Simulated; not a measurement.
# Li on W(110): change of the work function

Aim: the work function of W(110) at several coverages of Li (longbridge site), and the dipole that each adsorbate carries.

Method: plane-wave DFT, PBE, built-in PAW.

### 1. Starting point

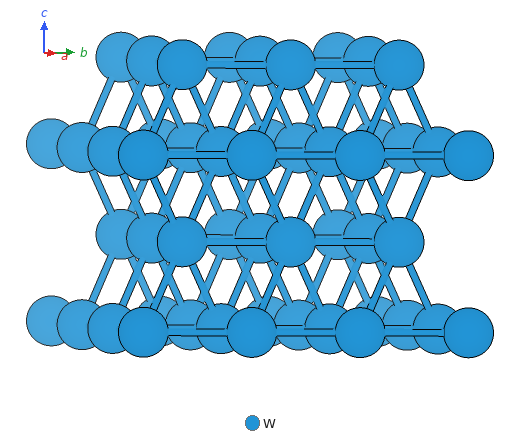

The starting structure, seen from the side, with the c axis up (tungsten blue). 3×3×1 cells are drawn. Some periodic images of atoms are drawn too.

The cell holds 4 atoms: 4 W. Its edges and angles: a = 2.737 Å, b = 2.737 Å, c = 24.703 Å, α = 90.0°, β = 90.0°, γ = 70.5°. Vacuum lies along c.

### 2. The clean slab

The bare slab comes first, as the zero from which every change is counted. The two lowest layers are held at bulk places and the upper ones relax. The dipole correction removes the false field that a one-sided slab makes across the periodic vacuum, so each face gets a flat vacuum level of its own.

input.yaml reads:

```yaml
crystal:
  lattice:
    - [2.2344574285, -1.58, 0.0]
    - [2.2344574285, 1.58, 0.0]
    - [0.0, 0.0, 24.7033722856]
  atoms:
    - { symbol: W, position: [0.0, 0.0, 0.3643227287] }
    - { symbol: W, position: [0.5, 0.5, 0.4547742429] }
    - { symbol: W, position: [0.0, 0.0, 0.5452257571] }
    - { symbol: W, position: [0.5, 0.5, 0.6356772713] }
kpoints:
  mp_grid: { grid: [12, 12, 1] }
hamiltonian:
  xc: pbe
scf:
  occupations: { method: fermi_dirac, width: 0.1 }
  convergence: { dr2_threshold: 1.0e-08 }
efield:
  axis: 3
  dipole_correction: true
  ramp_position: 0.97
  ramp_width: 0.06
relax:
  f_tol: 0.02
  max_steps: 60
  constraints: [{ sites: [0, 1] }]
output:
  write_potential: true
  write_density: true
  volumetric_format: npy
```

On the command line:

```console
> dft run input.yaml --threads 4 --pin off --max-ram 6144MiB --backend cpu --events-out ev --progress --plain --runs-dir out
```

Numbers of over 12 decimals in the logs are rounded to 6 here.

Log:

```text
Engine: dft, aarch64-unknown-linux-gnu
Pseudopotentials: kind: paw
Pseudopotential: W, paw, valence charge 14, recommended cutoff 420 eV (normal), W.paw
Functional definition: PBE
  parameter kappa = 0.804
  parameter beta = 0.066725
  exchange = pbe_x(kappa = kappa, mu = beta*pi^2/3)
  correlation = pbe_c(beta = beta)
Crystal: 4 atoms, lattice volume = 174.428 Å³
Basis set: ecut = 420 eV, 3461 PW (Γ), exchange–correlation on 40×40×360 points (8 copies of the dense FFT grid, shifted against one another)
Bands: 34, of which v1, the nominal top of the filled ones, is band 28 counted from 1 (27 counted from 0)
Symmetry: 4 space group operations
k-points: 43 of 144
Non-local potential: W, projectors of the file, l = 0: 3, l = 1: 2, l = 2: 2, l = 3: 1
PAW form: soft (Blöchl's): semilocal exchange-correlation on the pseudo side does not see the compensation charge
PAW one-centre angular grid: W, 590 points (default); XC on 64 Gauss nodes
Initial density: superposition of atomic densities (neutral atoms: chi_scale 0, normalization atom), corrected by the library's trained network
Initial wavefunctions: pseudopotential atomic-orbital guess
Functional: x = pbe(κ = 0.804, μ = 0.219515), c = pbe(β = 0.066725)
SCF iter   1: F=—  HF=-41536.547941 eV  |F-HF|=—  |Δ(HF+E_count)|=         —  Δρ=9.69e-3  dr2=1.99e0  ethr=1.77e-3  p=0.000 e·Å  D=4.83e-14 V/Å  ΔV_dip=-0.00 eV  dr2_dipole=2.75e-7  V_vac-E_F(+/−)=5.06/5.06 eV  ⟨swp⟩=7.9  Hψ=15776  notcnv=0  defer=16
efield: sawtooth ramp at fractional position 0.9700 (set: `efield.ramp_position`, or a place that a band, a saddle search or an elastic batch's reference lends), width 0.0600; the density the first Hamiltonian is built on has a dipole p = 0.000 e·Å; the dipole correction subtracts the counter field D = 4.83e-14 V/Å, which shifts the + side's vacuum level by -0.00 eV against the − side's; the planar-averaged density in the ramp window peaks in size at 1.1e-5 e/Å³
automatic band count: the SCF goes on with 40 bands, as 34 were too few: the levels above may hold too much charge
preconditioner: auto → LDOS  [metal: Δε(μ)=0.044 eV  Ē_g=6.098 eV  σ=0.100 eV  W_gap=0.11  n_scr=16 (ndim 8)  ℏωp=13.8 eV  f_vac=0.562  D(μ)=3.18/eV (n_scr^D=14)  β→1.0]
SCF iter   2: F=—  HF=-41536.463453 eV  |F-HF|=—  |Δ(HF+E_count)|=   8.45e-2  Δρ=3.80e-3  dr2=1.53e-1  ethr=1.77e-3  p=-0.000 e·Å  D=-1.41e-5 V/Å  ΔV_dip=0.00 eV  dr2_dipole=9.41e-8  V_vac-E_F(+/−)=4.91/4.91 eV  ⟨swp⟩=2.0  Hψ=2409  notcnv=0  defer=46
SCF iter   3: F=—  HF=-41536.454051 eV  |F-HF|=—  |Δ(HF+E_count)|=   9.40e-3  Δρ=7.33e-4  dr2=4.77e-3  ethr=2.73e-4  p=-0.000 e·Å  D=-5.84e-6 V/Å  ΔV_dip=0.00 eV  dr2_dipole=2.39e-8  V_vac-E_F(+/−)=4.90/4.90 eV  ⟨swp⟩=1.9  Hψ=2195  notcnv=0  defer=48
SCF iter   4: F=—  HF=-41536.453642 eV  |F-HF|=—  |Δ(HF+E_count)|=   4.09e-4  Δρ=2.26e-4  dr2=2.83e-4  ethr=8.51e-6  p=-0.000 e·Å  D=-2.80e-6 V/Å  ΔV_dip=0.00 eV  dr2_dipole=3.72e-9  V_vac-E_F(+/−)=4.90/4.90 eV  ⟨swp⟩=2.2  Hψ=2210  notcnv=0  defer=48
SCF iter   5: F=—  HF=-41536.453616 eV  |F-HF|=—  |Δ(HF+E_count)|=   2.57e-5  Δρ=8.21e-5  dr2=9.88e-6  ethr=5.05e-7  p=-0.000 e·Å  D=-1.58e-6 V/Å  ΔV_dip=0.00 eV  dr2_dipole=4.44e-10  V_vac-E_F(+/−)=4.90/4.90 eV  ⟨swp⟩=2.8  Hψ=2489  notcnv=0  defer=48
SCF iter   6: F=—  HF=-41536.453677 eV  |F-HF|=—  |Δ(HF+E_count)|=   6.09e-5  Δρ=1.85e-5  dr2=1.78e-6  ethr=1.76e-8  p=-0.000 e·Å  D=-3.96e-7 V/Å  ΔV_dip=0.00 eV  dr2_dipole=1.10e-14  V_vac-E_F(+/−)=4.90/4.90 eV  ⟨swp⟩=3.0  Hψ=2816  notcnv=0  defer=46
SCF iter   7: F=—  HF=-41536.453677 eV  |F-HF|=—  |Δ(HF+E_count)|=   1.78e-7  Δρ=5.89e-6  dr2=9.96e-8  ethr=3.18e-9  p=-0.000 e·Å  D=-1.01e-7 V/Å  ΔV_dip=0.00 eV  dr2_dipole=1.15e-12  V_vac-E_F(+/−)=4.90/4.90 eV  ⟨swp⟩=2.1  Hψ=2209  notcnv=0  defer=46
SCF iter   8: F=—  HF=-41536.453677 eV  |F-HF|=—  |Δ(HF+E_count)|=   1.72e-7  Δρ=2.09e-6  dr2=1.13e-8  ethr=1.79e-11  p=-0.000 e·Å  D=-5.65e-8 V/Å  ΔV_dip=0.00 eV  dr2_dipole=6.97e-14  V_vac-E_F(+/−)=4.90/4.90 eV  ⟨swp⟩=12.3  Hψ=12536  notcnv=0
SCF iter   9: F=-41536.453677 eV  HF=-41536.453677 eV  |F-HF|=2.90e-9  |Δ(HF+E_count)|=   2.45e-9  Δρ=6.34e-7  dr2=1.02e-9  ethr=1.79e-11  p=-0.000 e·Å  D=-1.55e-8 V/Å  ΔV_dip=0.00 eV  dr2_dipole=4.30e-15  V_vac-E_F(+/−)=4.90/4.90 eV  ⟨swp⟩=10.8  Hψ=10717  notcnv=0
SCF 1 converged in 9 iterations: F = -41536.453677 eV  dr2 = 1.02e-9
  greatest PAW one-centre occupation: 1.000 electrons in one spin orbital (limit 2), on the W atom at site 0 (counted from 0), in its partial waves of l = 0
relax step   1: F+E_penalty+E_count = -41536.45367728 eV  Δ(F+E_penalty+E_count) = +0.000e0 eV  max|allowed force component| = 6.535e-1 eV/Å  Δτ_max = 0.0000 Å  (9 SCF iters, accepted)
Bands: 40, of which v1, the nominal top of the filled ones, is band 28 counted from 1 (27 counted from 0)
Initial density: handed on by an earlier stage of this run
Initial wavefunctions: those handed on with the density
iter 1 solved again at ethr=9.58e-4 eV; its pass at ethr=3.10e-3 eV (dr2=5.36e-1 eV) is discarded
SCF iter   1: F=—  HF=-41536.451060 eV  |F-HF|=—  |Δ(HF+E_count)|=         —  Δρ=7.55e-3  dr2=5.51e-1  ethr=9.58e-4  p=-0.000 e·Å  D=-4.98e-7 V/Å  ΔV_dip=0.00 eV  dr2_dipole=8.25e-2  V_vac-E_F(+/−)=4.92/4.92 eV  ⟨swp⟩=1.6  Hψ=6453  notcnv=0  defer=49
efield: sawtooth ramp at fractional position 0.9700 (set: `efield.ramp_position`, or a place that a band, a saddle search or an elastic batch's reference lends), width 0.0600; the density the first Hamiltonian is built on has a dipole p = -0.000 e·Å; the dipole correction subtracts the counter field D = -4.98e-7 V/Å, which shifts the + side's vacuum level by +0.00 eV against the − side's; the planar-averaged density in the ramp window peaks in size at 4.2e-6 e/Å³
preconditioner: auto → LDOS  [metal: Δε(μ)=0.008 eV  Ē_g=6.108 eV  σ=0.100 eV  W_gap=0.02  n_scr=16 (ndim 8)  ℏωp=13.8 eV  f_vac=0.561  D(μ)=3.03/eV (n_scr^D=12)  β→1.0]
SCF iter   2: F=—  HF=-41536.439067 eV  |F-HF|=—  |Δ(HF+E_count)|=   1.20e-2  Δρ=5.12e-3  dr2=1.98e-1  ethr=9.58e-4  p=0.007 e·Å  D=7.37e-3 V/Å  ΔV_dip=-0.18 eV  dr2_dipole=2.51e-3  V_vac-E_F(+/−)=4.72/4.90 eV  ⟨swp⟩=2.7  Hψ=2768  notcnv=0  defer=49
SCF iter   3: F=—  HF=-41536.411540 eV  |F-HF|=—  |Δ(HF+E_count)|=   2.75e-2  Δρ=1.14e-3  dr2=8.39e-3  ethr=3.53e-4  p=0.005 e·Å  D=5.11e-3 V/Å  ΔV_dip=-0.13 eV  dr2_dipole=6.86e-5  V_vac-E_F(+/−)=4.79/4.91 eV  ⟨swp⟩=2.4  Hψ=2949  notcnv=0  defer=49
[...]
SCF iter   4: F=—  HF=-41536.466247 eV  |F-HF|=—  |Δ(HF+E_count)|=   1.02e-3  Δρ=1.79e-4  dr2=1.18e-4  ethr=9.14e-6  p=0.004 e·Å  D=3.68e-3 V/Å  ΔV_dip=-0.09 eV  dr2_dipole=5.74e-7  V_vac-E_F(+/−)=4.81/4.90 eV  ⟨swp⟩=2.5  Hψ=2483  notcnv=0  defer=49
SCF iter   5: F=—  HF=-41536.466260 eV  |F-HF|=—  |Δ(HF+E_count)|=   1.35e-5  Δρ=5.43e-5  dr2=8.97e-6  ethr=2.11e-7  p=0.003 e·Å  D=3.19e-3 V/Å  ΔV_dip=-0.08 eV  dr2_dipole=8.65e-7  V_vac-E_F(+/−)=4.82/4.90 eV  ⟨swp⟩=2.2  Hψ=2723  notcnv=0  defer=49
SCF iter   6: F=—  HF=-41536.466316 eV  |F-HF|=—  |Δ(HF+E_count)|=   5.58e-5  Δρ=1.68e-5  dr2=2.41e-6  ethr=1.60e-8  p=0.003 e·Å  D=2.93e-3 V/Å  ΔV_dip=-0.07 eV  dr2_dipole=2.53e-8  V_vac-E_F(+/−)=4.83/4.90 eV  ⟨swp⟩=2.8  Hψ=3011  notcnv=0  defer=49
SCF iter   7: F=—  HF=-41536.466316 eV  |F-HF|=—  |Δ(HF+E_count)|=   9.87e-8  Δρ=6.68e-6  dr2=1.22e-7  ethr=4.30e-9  p=0.003 e·Å  D=2.81e-3 V/Å  ΔV_dip=-0.07 eV  dr2_dipole=1.60e-9  V_vac-E_F(+/−)=4.83/4.90 eV  ⟨swp⟩=2.0  Hψ=2145  notcnv=0  defer=49
SCF iter   8: F=—  HF=-41536.466316 eV  |F-HF|=—  |Δ(HF+E_count)|=   1.35e-7  Δρ=2.67e-6  dr2=2.96e-8  ethr=2.18e-10  p=0.003 e·Å  D=2.77e-3 V/Å  ΔV_dip=-0.07 eV  dr2_dipole=8.00e-10  V_vac-E_F(+/−)=4.83/4.90 eV  ⟨swp⟩=3.0  Hψ=3071  notcnv=0  defer=49
SCF iter   9: F=-41536.466316 eV  HF=-41536.466316 eV  |F-HF|=3.74e-9  |Δ(HF+E_count)|=   1.98e-8  Δρ=7.34e-7  dr2=1.32e-9  ethr=1.79e-11  p=0.003 e·Å  D=2.76e-3 V/Å  ΔV_dip=-0.07 eV  dr2_dipole=5.96e-13  V_vac-E_F(+/−)=4.83/4.90 eV  ⟨swp⟩=11.1  Hψ=11214  notcnv=0
SCF 3 converged in 9 iterations: F = -41536.466316 eV  dr2 = 1.32e-9
relax step   3: F+E_penalty+E_count = -41536.46631625 eV  Δ(F+E_penalty+E_count) = -1.264e-2 eV  max|allowed force component| = 9.000e-2 eV/Å  Δτ_max = 0.0345 Å  (9 SCF iters, accepted)
SCF iter   1: F=—  HF=-41536.467006 eV  |F-HF|=—  |Δ(HF+E_count)|=         —  Δρ=7.95e-4  dr2=4.51e-3  ethr=1.73e-4  p=0.003 e·Å  D=2.76e-3 V/Å  ΔV_dip=-0.07 eV  dr2_dipole=5.29e-4  V_vac-E_F(+/−)=4.83/4.90 eV  ⟨swp⟩=2.1  Hψ=2956  notcnv=0  defer=49
efield: sawtooth ramp at fractional position 0.9700 (set: `efield.ramp_position`, or a place that a band, a saddle search or an elastic batch's reference lends), width 0.0600; the density the first Hamiltonian is built on has a dipole p = 0.003 e·Å; the dipole correction subtracts the counter field D = 2.76e-3 V/Å, which shifts the + side's vacuum level by -0.07 eV against the − side's; the planar-averaged density in the ramp window peaks in size at 2.5e-6 e/Å³
preconditioner: auto → LDOS  [metal: Δε(μ)=0.042 eV  Ē_g=6.069 eV  σ=0.100 eV  W_gap=0.10  n_scr=16 (ndim 8)  ℏωp=13.8 eV  f_vac=0.561  D(μ)=3.08/eV (n_scr^D=14)  β→1.0]
SCF iter   2: F=—  HF=-41536.466782 eV  |F-HF|=—  |Δ(HF+E_count)|=   2.25e-4  Δρ=3.58e-4  dr2=1.22e-3  ethr=8.05e-6  p=0.002 e·Å  D=2.05e-3 V/Å  ΔV_dip=-0.05 eV  dr2_dipole=4.65e-5  V_vac-E_F(+/−)=4.85/4.90 eV  ⟨swp⟩=2.0  Hψ=2582  notcnv=0  defer=49
SCF iter   3: F=—  HF=-41536.466693 eV  |F-HF|=—  |Δ(HF+E_count)|=   8.84e-5  Δρ=1.37e-4  dr2=1.44e-4  ethr=2.17e-6  p=0.002 e·Å  D=2.31e-3 V/Å  ΔV_dip=-0.06 eV  dr2_dipole=1.26e-5  V_vac-E_F(+/−)=4.84/4.90 eV  ⟨swp⟩=2.0  Hψ=2277  notcnv=0  defer=49
SCF iter   4: F=—  HF=-41536.466668 eV  |F-HF|=—  |Δ(HF+E_count)|=   2.55e-5  Δρ=3.26e-5  dr2=6.82e-6  ethr=2.57e-7  p=0.002 e·Å  D=2.20e-3 V/Å  ΔV_dip=-0.05 eV  dr2_dipole=8.20e-7  V_vac-E_F(+/−)=4.84/4.90 eV  ⟨swp⟩=3.4  Hψ=3097  notcnv=0  defer=49
SCF iter   5: F=—  HF=-41536.466723 eV  |F-HF|=—  |Δ(HF+E_count)|=   5.51e-5  Δρ=1.10e-5  dr2=2.53e-7  ethr=1.22e-8  p=0.002 e·Å  D=2.19e-3 V/Å  ΔV_dip=-0.05 eV  dr2_dipole=5.43e-9  V_vac-E_F(+/−)=4.84/4.90 eV  ⟨swp⟩=2.5  Hψ=2375  notcnv=0  defer=49
SCF iter   6: F=—  HF=-41536.466723 eV  |F-HF|=—  |Δ(HF+E_count)|=   2.64e-7  Δρ=4.53e-6  dr2=3.51e-8  ethr=4.52e-10  p=0.002 e·Å  D=2.20e-3 V/Å  ΔV_dip=-0.05 eV  dr2_dipole=1.68e-10  V_vac-E_F(+/−)=4.84/4.90 eV  ⟨swp⟩=2.8  Hψ=3016  notcnv=0  defer=49
SCF iter   7: F=-41536.466723 eV  HF=-41536.466723 eV  |F-HF|=5.69e-9  |Δ(HF+E_count)|=   7.88e-8  Δρ=1.73e-6  dr2=9.35e-9  ethr=1.79e-11  p=0.002 e·Å  D=2.20e-3 V/Å  ΔV_dip=-0.05 eV  dr2_dipole=1.03e-12  V_vac-E_F(+/−)=4.84/4.90 eV  ⟨swp⟩=11.5  Hψ=11409  notcnv=0
SCF 4 converged in 7 iterations: F = -41536.466723 eV  dr2 = 9.35e-9
relax step   4: F+E_penalty+E_count = -41536.46672319 eV  Δ(F+E_penalty+E_count) = -4.069e-4 eV  max|allowed force component| = 1.129e-2 eV/Å  Δτ_max = 0.0139 Å  (7 SCF iters, accepted)
NSCF: frozen V_eff on 43 k-points
the band table was solved once a step of the walk had ended and its energy, with any forces and stress, was formed, with the checks that follow a solve (9071 applications of the Hamiltonian). They found nothing against the state; the energy, forces and stress were not computed again (output.eigenvalues in the input reference)
WARN: The output density's exchange-correlation potential varies sharply where the density is thin. Do not read a vacuum level from v_tot or v_xc, or from such a field of the output density. On a cell that repeats whose density bears no net charge and no dipole along the vacuum's axis use v_es (v_loc + v_h of the components); under efield.dipole_correction with no amplitude use v_es + v_field, which holds any externa [...]
SCF converged after 7 iterations
Free energy (F): -41536.466723 eV
Harris-Foulkes:  -41536.466723 eV  (|F-HF|=5.69e-9)
Internal energy: -41536.366955 eV  (E = F + TS)
E sigma→0 (E₀):  -41536.416839 eV
Entropy (-TS):   -0.099768 eV (-24.942 meV/atom)
Fermi energy:    5.203880 eV
Dipole field:    D = 0.002197 V/Å  (p = 0.002118 e·Å, saw-weighted, corrected)
Work function:   Φ+ = 4.8447 eV   Φ− = 4.8989 eV
Levels:          The Fermi level and band energies are counted from a zero that moves with the ramp; work functions are not
--- Per-component energies (eV) ---
  E_band       = -1291.057248
  E_kinetic    = 1792.505388
  E_local      = -71121.558076  (includes V_loc(G=0)·N_el)
  E_nonlocal   = 4.576205
  E_hartree    = 34741.224890
  E_xc         = -1063.352008
  E_vxc        = -949.335306  (∫ρ·V_xc dr)
  E_paw        = -34249.938995  (= ΣΔE_a)
  E_vpaw       = -499.704010  (= ΣTr[D̂ρ^β])
  E_aug_tail   = -0.000235  (compensation charges beyond the density's cutoff)
  E_efield     = 0.000002  (sawtooth field / dipole correction)
  E_vefield    = -0.001025  (∫n·V_field dr)
  E_ewald      = 28360.175874
  E_smearing   = -0.099768  (= −TS)
  E_closure    = -0.000000  (closes the sum)
  Σ components = -41536.466723   (vs F -41536.466723, Δ=0.00e0)
--- Forces (eV/Å), atoms counted from 1 ---
  atom   1  W      0.00000000     0.00000000     0.36117714
  atom   2  W      0.00000000    -0.00000000    -0.34159757
  atom   3  W      0.00000000    -0.00000000    -0.00830034
  atom   4  W      0.00000000    -0.00000000    -0.01129449
  max |Σ_I F_I| component: 1.53e-5 eV/Å
--- Band table (eV; the first three rows and the last of 43) ---
  k-point 0: bands = [... 24 lower, 3.7540, 3.7892, 3.9762, 4.5401, 4.8127, 5.7605, 6.0199, 6.9297, ... 8 higher]
  k-point 1: bands = [... 24 lower, 3.5720, 3.7614, 4.1231, 4.4811, 4.8136, 5.3411, 6.2452, 6.7515, ... 8 higher]
  k-point 2: bands = [... 24 lower, 3.3977, 3.5331, 3.9616, 4.3822, 4.9156, 5.2947, 6.6226, 6.6532, ... 8 higher]
  k-point 42: bands = [... 24 lower, 3.7933, 5.7375, 5.8442, 6.2645, 6.3571, 6.8712, 7.2505, 8.8378, ... 8 higher]
--- Relaxed structure (4 steps of the walk, 3 accepted, 0 SCFs on fresh bases) ---
  F+E_penalty+E_count = -41536.46672319 eV   max|allowed force component| = 1.129e-2 eV/Å
  atoms:
    - { symbol: W, position: [0.0, 0.0, 0.3643227287] }
    - { symbol: W, position: [0.5, 0.5, 0.4547742429] }
    - { symbol: W, position: [-6.653931166577865e-19, 6.653931166577865e-19, 0.546759] }
    - { symbol: W, position: [0.5, 0.5, 0.635499] }
```

Elapsed: 27 s, on 4 threads of Arm Neoverse V1, shared host; peak memory 0.59 GiB.

The steps of the relaxation:

```csv
step,energy less that of the first step (eV),largest force component (eV/Å)
1,0.0000,0.6535
2,0.0440,1.3654
3,-0.0126,0.0900
4,-0.0130,0.0113
```

Relaxation step 2 was tried and not accepted.

The run keeps the 4 symmetry operations that it works with, so distortions that break them were not tested.

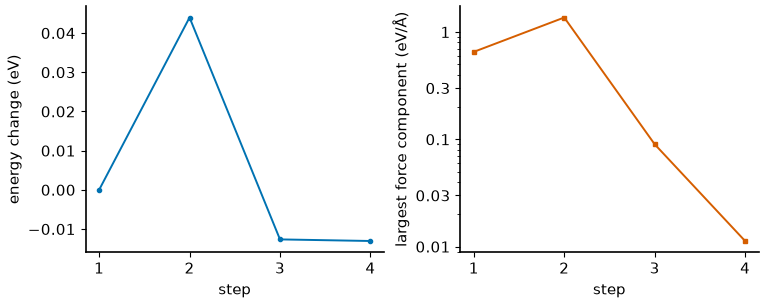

Energy and largest force along the relaxation.

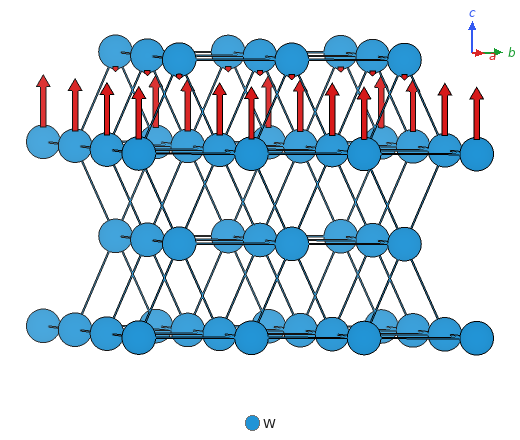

Displacements in the relaxation, exaggerated; the longest in the cell stands for 0.04 Å. 3×3×1 cells are drawn. Some periodic images of atoms are drawn too.

The atoms that moved most (Å):

```csv
atom,dx,dy,dz,length
W3,0.000,0.000,0.038,0.038
```

Final coordinates:

```xyz
4
Lattice="2.2345 -1.5800 0.0000 2.2345 1.5800 0.0000 0.0000 0.0000 24.7034" Properties=species:S:1:pos:R:3
W     0.0000    0.0000    9.0000
W     2.2345    0.0000   11.2345
W     0.0000    0.0000   13.5068
W     2.2345    0.0000   15.6990
```

This step gave:

```yaml
energy_at_zero_smearing: -41536.4168 eV
work_function_upper_face: 4.845 eV
work_function_lower_face: 4.899 eV
dipole_along_the_normal: 0.002118 e·Å
step_between_the_vacuum_levels: -0.05428 eV
```

Running mean over 2.234 Å of the planar mean; the ramp of the sawtooth is left out. The electron's electrostatic potential energy less the Fermi level by z:

```
z (Å)  electron's electrostatic potential energy less the Fermi level (eV)
    4                                                                 4.90
    5                                                                 4.89
    6                                                                 4.75
    7                                                                 3.30
    8                                                                -5.75
    9                                                                -12.2
   10                                                                -12.6
   11                                                                -12.7
   12                                                                -12.5
   13                                                                -12.6
   14                                                                -13.0
   15                                                                -12.9
   16                                                                -11.5
   17                                                                -2.27
   18                                                                 4.06
   19                                                                 4.78
   20                                                                 4.84
   21                                                                 4.84
```

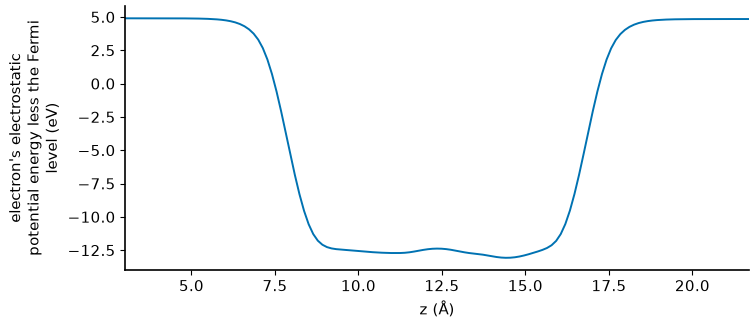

Electron's electrostatic potential energy less the Fermi level against z.

The relaxation took 4 steps and lowered the energy by 0.013 eV; the largest force on the free atoms ends at 0.011 eV/Å.

The work function of the upper face is 4.84 eV.

[end of part 1 of 5]

[Logs are printed without paths, hosts, clocks, repeated set-up lines and the standing remarks that a program may print on its own settings, such as how far it seeks lower states.]

[Hosts, paths, dates, database ids (printed as entryN), source tags and the programs' standing remarks are cut or masked in the printed files.]

[Maps of the electrostatic potential energy from the program leave out the sawtooth potential of an applied field or a dipole correction, so their vacuum need not be flat; planar profiles and work functions include it.]
